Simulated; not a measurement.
## Geometry relaxation, with input and output: Ba (part 1 of 2)

The run: geometry relaxation of Ba (I4₁/amd, 2 atoms in the cell). Method and program: DFT, PBE, PAW with the program's default frozen-core files, scalar-relativistic, no spin polarisation.

The structure was built on a prototype by a generator; it need not be a known phase. It belongs to a series of runs on one base structure; here: cell relaxed at zero pressure. Figures and captions count atoms from 1; the log counts them from 0 in places.

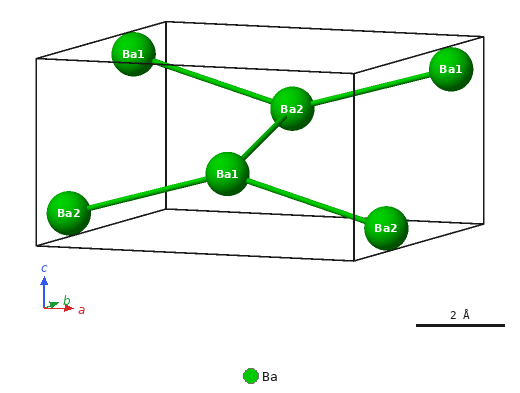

Figure 1. The structure as given in the input (ball-and-stick view of the cell 2 times as large as that of the calculation, set on its symmetry axes, seen slightly off an axis; atoms are numbered from 1 in the order of the input). An atom can appear more than once, as a periodic image.

### The input
```yaml
crystal:
  lattice:
    - [-3.9018790379, 3.9018790379, 2.1460334709]
    - [3.9018790379, -3.9018790379, 2.1460334709]
    - [3.9018790379, 3.9018790379, -2.1460334709]
  atoms:
    - { symbol: Ba, position: [-0.375, -0.125, -0.25] }
    - { symbol: Ba, position: [0.375, 0.125, 0.25] }
kpoints:
  mp_grid: { grid: [10, 10, 10] }
scf:
  occupations: { method: fermi_dirac, width: 0.08 }
hamiltonian:
  xc: pbe
  pseudopotentials: { kind: paw }
output:
  forces: true
  stress: true
  write_density: true
  write_potential: true
  elf: true
  volumetric_format: npy
relax:
  f_tol: 0.005
  max_steps: 40
  cell: {}
```

Run on 1 thread of Arm Neoverse V1, 112 GiB of memory available, shared host.

Run as:
```bash
dft run input.yaml --threads 1 --pin off --max-ram 2048MiB --backend cpu --events-out ev --progress --plain --runs-dir out
```

### Output
```
Engine: dft, aarch64-unknown-linux-gnu
Pseudopotentials: kind: paw
Pseudopotential: Ba, paw, valence charge 10, recommended cutoff 420 eV (normal), Ba.paw
Functional definition: PBE
  parameter kappa = 0.804
  parameter beta = 0.06672455060314922
  exchange = pbe_x(kappa = kappa, mu = beta*pi^2/3)
  correlation = pbe_c(beta = beta)
Crystal: 2 atoms, lattice volume = 130.691 Å³
Basis set: ecut = 420 eV, 2539 PW (Γ), exchange–correlation on 80×80×80 points (8 copies of the dense FFT grid, shifted against one another)
Bands: 14, of which v1, the nominal top of the filled ones, is band 10 counted from 1 (9 counted from 0)
Symmetry: 16 space group operations
Space group: I41/amd (ITA 141), of the structure as read, at distance tolerance 5.1e-5 Å
k-points: 102 of 1000
Non-local potential: Ba, projectors of the file, l = 0: 3, l = 1: 2, l = 2: 2, l = 3: 2
PAW form: soft (Blöchl's): semilocal exchange-correlation on the pseudo side does not see the compensation charge
PAW one-centre angular grid: Ba, 194 points (default); XC on 64 Gauss nodes
Initial density: superposition of atomic densities (neutral atoms: chi_scale 0, normalization atom), corrected by the library's trained network
Initial wavefunctions: pseudopotential atomic-orbital guess
Functional: x = pbe(κ = 0.804, μ = 0.2195149727645171), c = pbe(β = 0.06672455060314922)
SCF iter   1: F=—  HF=-11898.736169 eV  |F-HF|=—  |Δ(HF+E_count)|=         —  Δρ=1.77e-3  dr2=1.21e-2  ethr=1.77e-3  ⟨swp⟩=6.5  Hψ=9506  notcnv=0
preconditioner: auto → Kerker (q_TF=auto, 1.995 Å⁻¹)  [metal: Δε(μ)=0.058 eV  Ē_g=1.669 eV  σ=0.080 eV  W_gap=0.18  n_scr=16 (ndim 8)  ℏωp=6.5 eV  f_vac=0.000  D(μ)=2.09/eV (n_scr^D=16)]
SCF iter   2: F=—  HF=-11898.734806 eV  |F-HF|=—  |Δ(HF+E_count)|=   1.36e-3  Δρ=1.25e-3  dr2=6.20e-3  ethr=6.03e-5  ⟨swp⟩=1.5  Hψ=2540  notcnv=0
SCF iter   3: F=—  HF=-11898.733598 eV  |F-HF|=—  |Δ(HF+E_count)|=   1.21e-3  Δρ=3.25e-4  dr2=2.71e-4  ethr=3.10e-5  ⟨swp⟩=2.1  Hψ=2162  notcnv=0
SCF iter   4: F=—  HF=-11898.733584 eV  |F-HF|=—  |Δ(HF+E_count)|=   1.39e-5  Δρ=1.65e-4  dr2=3.32e-5  ethr=1.36e-6  ⟨swp⟩=1.2  Hψ=1580  notcnv=0
SCF iter   5: F=—  HF=-11898.733589 eV  |F-HF|=—  |Δ(HF+E_count)|=   5.58e-6  Δρ=2.30e-5  dr2=8.38e-7  ethr=1.66e-7  ⟨swp⟩=2.2  Hψ=2516  notcnv=0
SCF iter   6: F=-11898.733590 eV  HF=-11898.733590 eV  |F-HF|=3.09e-8  |Δ(HF+E_count)|=   6.46e-7  Δρ=5.30e-6  dr2=4.36e-8  ethr=5.00e-10  ⟨swp⟩=9.0  Hψ=10255  notcnv=0
SCF 1 converged in 6 iterations: F = -11898.733590 eV  dr2 = 4.36e-8
  greatest PAW one-centre occupation: 0.958 electrons in one spin orbital (limit 2), on the Ba atom at site 1 (counted from 0), in its partial waves of l = 0
relax step   1: F+E_penalty+E_count = -11898.73359015 eV  Δ(F+E_penalty+E_count) = +0.000e0 eV  max|allowed force component| = 4.337e-19 eV/Å  Δτ_max = 0.0000 Å  P = -0.535 GPa  Ω = 130.691 Å³  (6 SCF iters, dr2 threshold 1.00e-7 eV, accepted)
Crystal: 2 atoms, lattice volume = 128.296 Å³
Basis set: ecut = 420 eV, 2467 PW (Γ), exchange–correlation on 80×80×80 points (8 copies of the dense FFT grid, shifted against one another)
Initial density: handed on by an earlier stage of this run
Initial wavefunctions: those handed on with the density
iter 1 solved again at ethr=5.54e-7 eV; its pass at ethr=3.10e-3 eV (dr2=1.11e-4 eV) is discarded
SCF iter   1: F=—  HF=-11898.741738 eV  |F-HF|=—  |Δ(HF+E_count)|=         —  Δρ=2.88e-4  dr2=1.10e-4  ethr=5.54e-7  ⟨swp⟩=3.0  Hψ=12210  notcnv=0
preconditioner: auto → Kerker (q_TF=auto, 2.002 Å⁻¹)  [metal: Δε(μ)=0.054 eV  Ē_g=1.678 eV  σ=0.080 eV  W_gap=0.17  n_scr=16 (ndim 8)  ℏωp=6.6 eV  f_vac=0.000  D(μ)=2.08/eV (n_scr^D=16)]
SCF iter   2: F=—  HF=-11898.741742 eV  |F-HF|=—  |Δ(HF+E_count)|=   4.05e-6  Δρ=1.66e-4  dr2=3.88e-5  ethr=5.48e-7  ⟨swp⟩=1.0  Hψ=1431  notcnv=0
SCF iter   3: F=—  HF=-11898.741745 eV  |F-HF|=—  |Δ(HF+E_count)|=   3.25e-6  Δρ=1.76e-5  dr2=6.22e-7  ethr=1.94e-7  ⟨swp⟩=2.2  Hψ=2373  notcnv=0
SCF iter   4: F=-11898.741745 eV  HF=-11898.741745 eV  |F-HF|=4.17e-9  |Δ(HF+E_count)|=   2.50e-7  Δρ=5.37e-6  dr2=5.71e-8  ethr=1.00e-9  ⟨swp⟩=9.1  Hψ=10840  notcnv=0
SCF 2 converged in 4 iterations: F = -11898.741745 eV  dr2 = 5.71e-8
relax step   2: F+E_penalty+E_count = -11898.74174541 eV  Δ(F+E_penalty+E_count) = -8.155e-3 eV  max|allowed force component| = 8.674e-19 eV/Å  Δτ_max = 0.0000 Å  P = -0.422 GPa  Ω = 128.296 Å³  energy of the carried Pulay correction = +2.022e-5 eV  (4 SCF iters, dr2 threshold 2.00e-7 eV, accepted)
Crystal: 2 atoms, lattice volume = 120.205 Å³
Basis set: ecut = 420 eV, 2379 PW (Γ), exchange–correlation on 80×80×80 points (8 copies of the dense FFT grid, shifted against one another)
iter 1 solved again at ethr=6.51e-6 eV; its pass at ethr=3.10e-3 eV (dr2=1.30e-3 eV) is discarded
SCF iter   1: F=—  HF=-11898.752949 eV  |F-HF|=—  |Δ(HF+E_count)|=         —  Δρ=1.07e-3  dr2=1.43e-3  ethr=6.51e-6  ⟨swp⟩=2.0  Hψ=12280  notcnv=0
preconditioner: auto → Kerker (q_TF=auto, 2.023 Å⁻¹)  [metal: Δε(μ)=0.049 eV  Ē_g=1.737 eV  σ=0.080 eV  W_gap=0.15  n_scr=16 (ndim 8)  ℏωp=6.8 eV  f_vac=0.000  D(μ)=1.87/eV (n_scr^D=8)]
SCF iter   2: F=—  HF=-11898.752864 eV  |F-HF|=—  |Δ(HF+E_count)|=   8.48e-5  Δρ=6.18e-4  dr2=5.26e-4  ethr=6.51e-6  ⟨swp⟩=1.0  Hψ=1436  notcnv=0
SCF iter   3: F=—  HF=-11898.752836 eV  |F-HF|=—  |Δ(HF+E_count)|=   2.81e-5  Δρ=7.48e-5  dr2=6.02e-6  ethr=2.63e-6  ⟨swp⟩=2.0  Hψ=2277  notcnv=0
SCF iter   4: F=—  HF=-11898.752838 eV  |F-HF|=—  |Δ(HF+E_count)|=   1.79e-6  Δρ=2.07e-5  dr2=1.08e-6  ethr=3.01e-8  ⟨swp⟩=2.2  Hψ=2598  notcnv=0
SCF iter   5: F=-11898.752837 eV  HF=-11898.752837 eV  |F-HF|=1.20e-8  |Δ(HF+E_count)|=   1.14e-7  Δρ=6.23e-6  dr2=7.13e-8  ethr=1.00e-9  ⟨swp⟩=9.9  Hψ=11194  notcnv=0
SCF 3 converged in 5 iterations: F = -11898.752837 eV  dr2 = 7.13e-8
relax step   3: F+E_penalty+E_count = -11898.75283749 eV  Δ(F+E_penalty+E_count) = -1.109e-2 eV  max|allowed force component| = 4.337e-18 eV/Å  Δτ_max = 0.0000 Å  P = +0.039 GPa  Ω = 120.205 Å³  energy of the carried Pulay correction = +9.145e-5 eV  (5 SCF iters, dr2 threshold 2.00e-7 eV, accepted)
Crystal: 2 atoms, lattice volume = 120.897 Å³
Basis set: ecut = 420 eV, 2395 PW (Γ), exchange–correlation on 80×80×80 points (8 copies of the dense FFT grid, shifted against one another)
iter 1 solved again at ethr=5.05e-8 eV; its pass at ethr=3.10e-3 eV (dr2=1.01e-5 eV) is discarded
SCF iter   1: F=—  HF=-11898.753002 eV  |F-HF|=—  |Δ(HF+E_count)|=         —  Δρ=1.20e-4  dr2=2.36e-5  ethr=5.05e-8  ⟨swp⟩=3.0  Hψ=12033  notcnv=0
eigensolver tolerance schedule calibrated: the retry pair's looser diagonalisation under-reported the residual by θ = 0.57 (0.12/decade); ethr = c·dr2/N_el runs at the constant in force after the calibration composes with the one it found (an armed cap, an earlier calibration), c = 7.0e-2
preconditioner: auto → Kerker (q_TF=auto, 2.021 Å⁻¹)  [metal: Δε(μ)=0.044 eV  Ē_g=1.728 eV  σ=0.080 eV  W_gap=0.14  n_scr=16 (ndim 8)  ℏωp=6.8 eV  f_vac=0.000  D(μ)=1.89/eV (n_scr^D=8)]
SCF iter   2: F=—  HF=-11898.753000 eV  |F-HF|=—  |Δ(HF+E_count)|=   2.42e-6  Δρ=7.09e-5  dr2=8.99e-6  ethr=5.05e-8  ⟨swp⟩=2.0  Hψ=2162  notcnv=0
SCF iter   3: F=—  HF=-11898.752999 eV  |F-HF|=—  |Δ(HF+E_count)|=   1.10e-6  Δρ=8.82e-6  dr2=1.38e-7  ethr=3.15e-8  ⟨swp⟩=2.1  Hψ=2273  notcnv=0
SCF iter   4: F=-11898.752999 eV  HF=-11898.752999 eV  |F-HF|=1.79e-9  |Δ(HF+E_count)|=   2.20e-8  Δρ=1.98e-6  dr2=8.63e-9  ethr=1.05e-10  ⟨swp⟩=8.7  Hψ=9878  notcnv=0
SCF 4 converged in 4 iterations: F = -11898.752999 eV  dr2 = 8.63e-9
relax step   4: F+E_penalty+E_count = -11898.75299884 eV  Δ(F+E_penalty+E_count) = -1.613e-4 eV  max|allowed force component| = 4.337e-19 eV/Å  Δτ_max = 0.0000 Å  P = -0.007 GPa  Ω = 120.897 Å³  energy of the carried Pulay correction = +8.521e-5 eV  (4 SCF iters, dr2 threshold 2.99e-8 eV, accepted)
Initial wavefunctions: pseudopotential atomic-orbital guess (no wavefunctions were taken with the density)
iter 1 solved again at ethr=2.15e-7 eV; its pass at ethr=3.10e-3 eV (dr2=4.30e-5 eV) is discarded
SCF iter   1: F=—  HF=-11898.752905 eV  |F-HF|=—  |Δ(HF+E_count)|=         —  Δρ=2.08e-5  dr2=5.96e-8  ethr=2.15e-7  ⟨swp⟩=3.4  Hψ=14049  notcnv=0
SCF iter   2: F=—  HF=-11898.752904 eV  |F-HF|=—  |Δ(HF+E_count)|=   7.47e-7  Δρ=1.09e-5  dr2=1.84e-8  ethr=2.98e-10  ⟨swp⟩=2.3  Hψ=2610  notcnv=0
SCF iter   3: F=—  HF=-11898.752904 eV  |F-HF|=—  |Δ(HF+E_count)|=   9.01e-8  Δρ=5.13e-7  dr2=6.18e-10  ethr=9.22e-11  ⟨swp⟩=2.0  Hψ=2459  notcnv=0
SCF iter   4: F=—  HF=-11898.752904 eV  |F-HF|=—  |Δ(HF+E_count)|=  1.15e-10  Δρ=2.30e-7  dr2=1.18e-10  ethr=3.09e-12  ⟨swp⟩=1.2  Hψ=1454  notcnv=0
SCF iter   5: F=-11898.752904 eV  HF=-11898.752904 eV  |F-HF|=5.46e-12  |Δ(HF+E_count)|=  2.18e-11  Δρ=2.83e-8  dr2=8.50e-13  ethr=1.00e-12  ⟨swp⟩=4.8  Hψ=7506  notcnv=0
SCF 5 converged in 5 iterations: F = -11898.752904 eV  dr2 = 8.50e-13
relax step   5: F+E_penalty+E_count = -11898.75290422 eV  Δ(F+E_penalty+E_count) = +9.462e-5 eV  max|allowed force component| = 8.674e-19 eV/Å  Δτ_max = 0.0000 Å  P = -0.007 GPa  Ω = 120.897 Å³  stress off target by 1.29e-2 GPa  SCF on the basis re-selected at this cell (its energy is not comparable with the rows above)  (5 SCF iters)
```

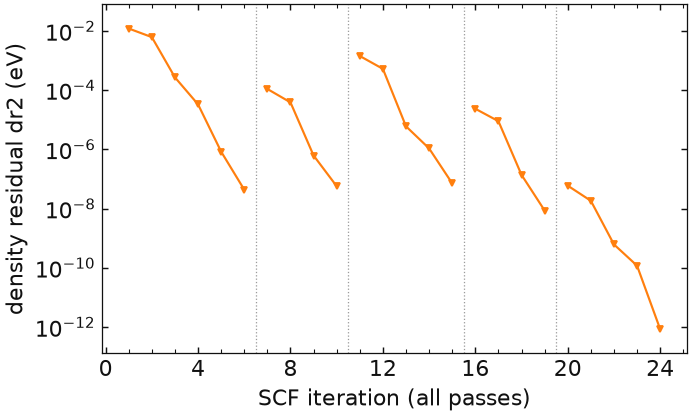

Figure 2. Convergence of the self-consistent field: density residual dr2 against the SCF iteration. The dotted lines part the SCF passes of the relaxation: geometry steps, rejected trials and re-solves on a re-selected basis. The 5 passes take 4 to 6 iterations each, 24 in all.

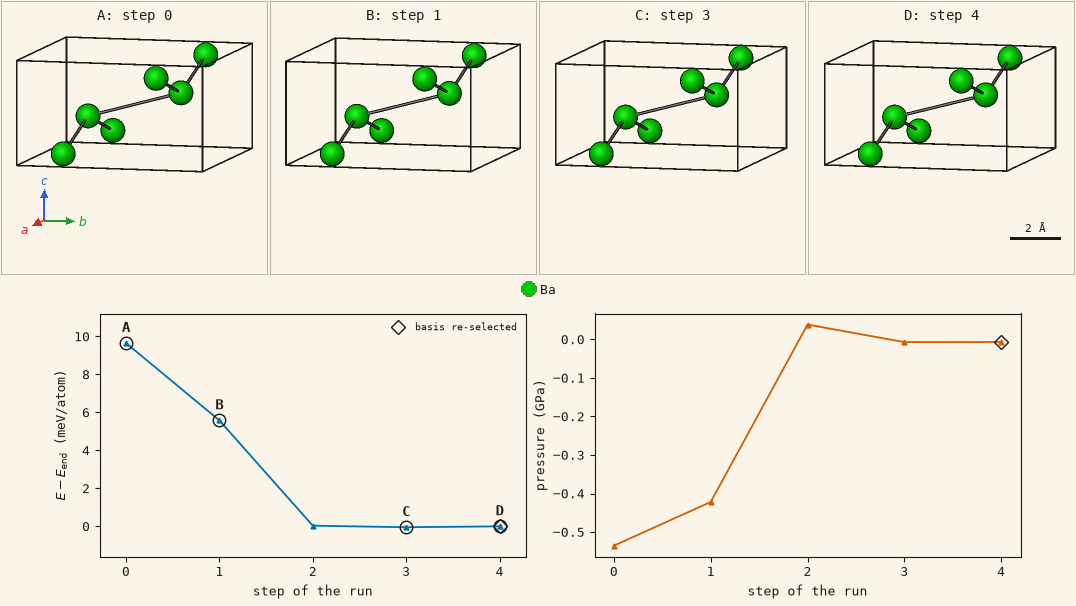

Figure 3. Frames of the relaxation (ball-and-stick view of the cell 2 times as large as that of the calculation, set on its symmetry axes, seen slightly off an axis) above the curves, on which the letters mark them (the first geometry is step 0 here and step 1 in the log).

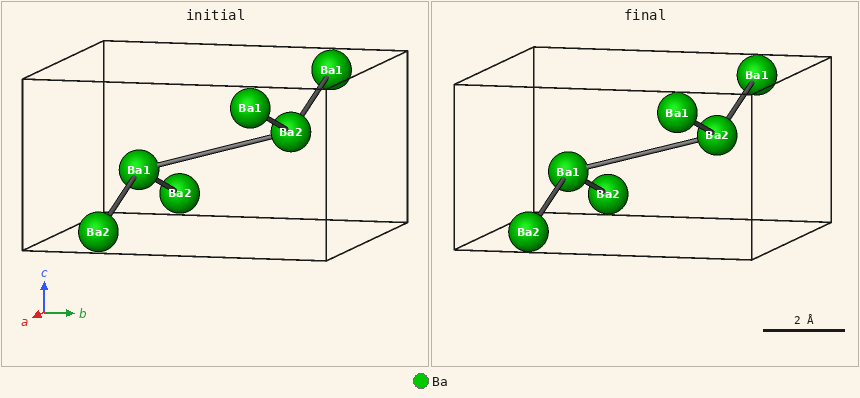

Figure 4. Before (left) and after (right) the relaxation, at one scale (ball-and-stick view of the cell 2 times as large as that of the calculation, set on its symmetry axes, seen slightly off an axis). Over 3 geometry steps the energy falls by 9.7 meV per atom. All forces vanish by symmetry, so only the cell relaxes. Pressure: −0.54 GPa at the start and −0.01 GPa at the end. The atoms keep their places relative to the cell (all moves are under 0.005 Å). The volume changes by −7.5 %, with a = b 7.804 → 7.646 Å (−2.0 %), c 4.292 → 4.136 Å (−3.6 %). Among the contacts that change: Ba1–Ba1 4.292 → 4.136 Å, Ba1–Ba2 4.047 → 3.960 Å. The space group stays I4_1/amd (No. 141). A last SCF at the same geometry on a re-selected plane-wave basis shifts the energy by +0.0 meV per atom. (Atoms are counted from 1 in the order of the input.)

The run behind this (2 atoms in its input) took 56 s on one thread of Arm Neoverse V1. The machine was shared, and the program was a development build.
